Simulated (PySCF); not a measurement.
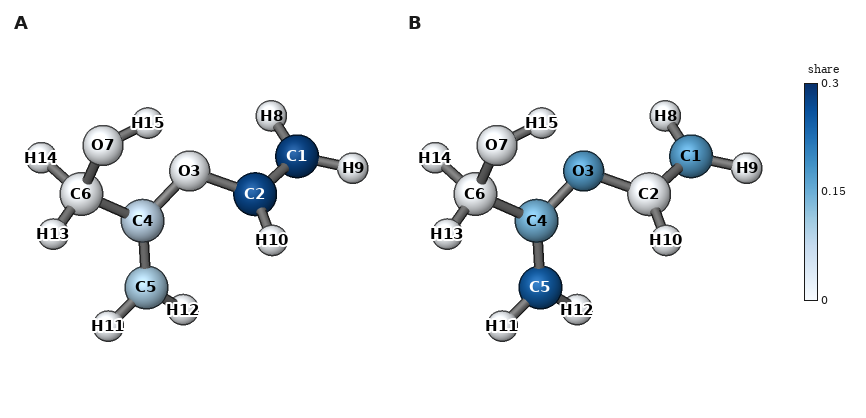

Each panel colours the atoms by their Löwdin share in one orbital (up to four of the largest shares; other atoms are shown as zero). Geometry: a distorted geometry made from a computed GFN2-xTB structure, not a minimum. Method: ωB97X-D/def2-SVPD (PySCF 2.14.0).

### The panels show the HOMO, LUMO, in some order. Which is which?

A: LUMO, 1.34 eV; C1 0.28, C2 0.27, C5 0.10, C4 0.08
B: HOMO, −8.82 eV; C5 0.25, C1 0.17, O3 0.17, C4 0.14

Cost: the TDDFT wB97X-D/def2-SVPD run behind this (15 atoms in its input) took 32 s of wall time on one thread (processor not recorded).
